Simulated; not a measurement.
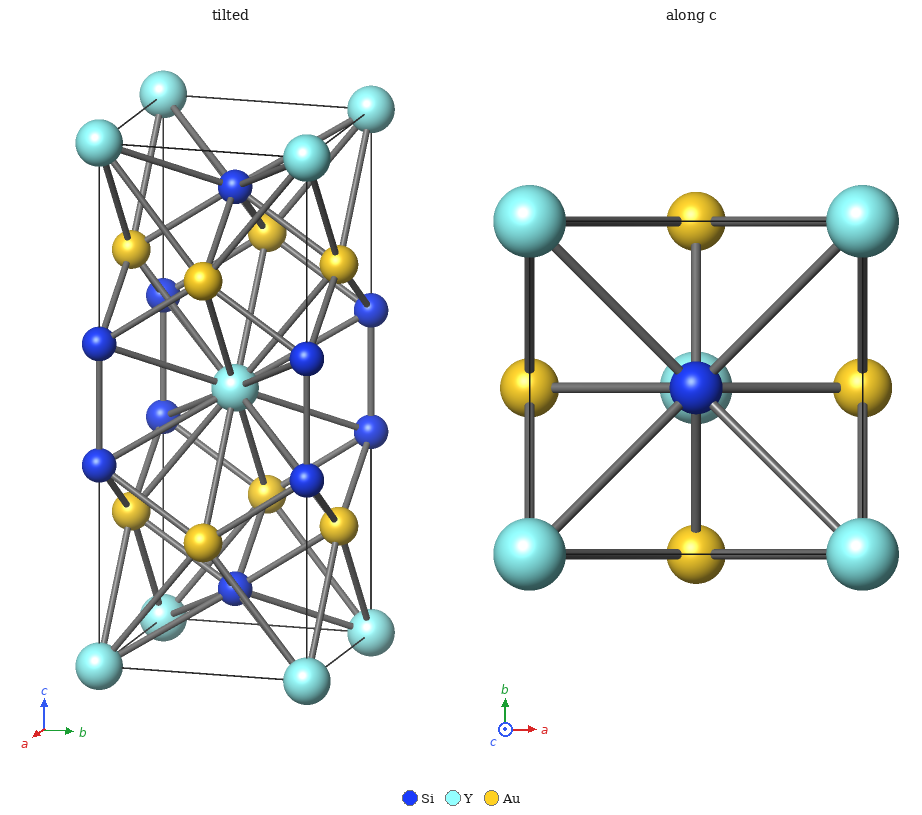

This ball-and-stick model is shown slightly off an axis and along the c axis. The wireframe shows the conventional unit cell. Cell: a = 4.25 Å, b = 4.25 Å, c = 10.51 Å, α = 90.00°, β = 90.00°, γ = 90.00°.

Provenance: a generated cell, made by putting these elements into a known structure type (the compound may or may not exist in this form); not relaxed. It went into a calculation with the program.

> Describe the arrangement of the atoms.

Formula: YSi2Au2. The symmetry is that of I4/mmm (No. 139), on a body-centred tetragonal lattice. In terms of structure types, this is ThCr₂Si₂ type. Counting shared atoms by their share gives 2 Y, 4 Si, 4 Au, or 10 atoms. Each Si atom is coordinated by four Y, four Au and one Si (about 3.2 Å to Y, 2.5 Å to Au, 2.4 Å to Si). Y is surrounded by eight Si and eight Au (about 3.2 Å to Si, 3.4 Å to Au). The bonds build a three-dimensional framework.

Computational set-up: DFT, PAW plane waves, HSE06, spin-orbit, a cutoff energy of 420 eV, k-points about 0.60 Å⁻¹ apart, Fermi-Dirac smearing of 0.1 eV, no moments seeded, so the run stays non-magnetic, spinor wavefunctions.

> What does the calculation say: metal or gapped?

A metal: bands cross the Fermi level.

> Predict the Bader charges.

Y +1.76 e; Si +0.06 e; Au -0.94 e.

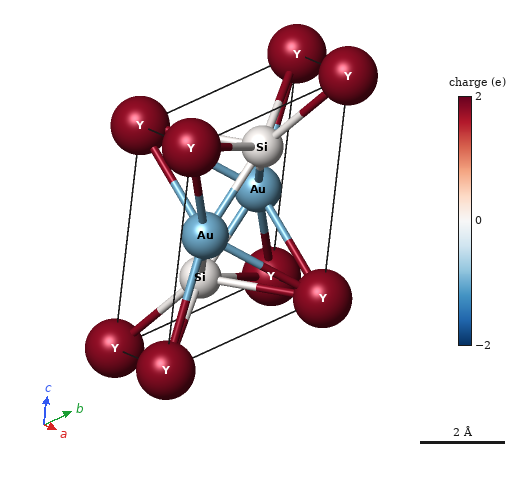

The atoms coloured by those charges. The run's cell of 5 atoms is drawn, so axes and origin can differ from the first picture.

> Has the structure come to rest?

No. The largest force is 1.02 eV/Å, on Si. The pressure is -5.2 GPa, so the cell would contract. The stress isn't hydrostatic: its largest component is 8.5 GPa.

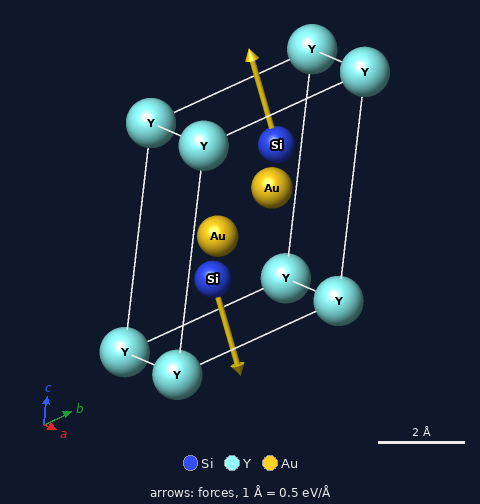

The forces as arrows. The run's cell of 5 atoms is drawn, so axes and origin can differ from the first picture.

Timing: the run behind this (5 atoms in its input) needed 2.1 min of wall time on 2 threads (processor not recorded). The program was a development build.
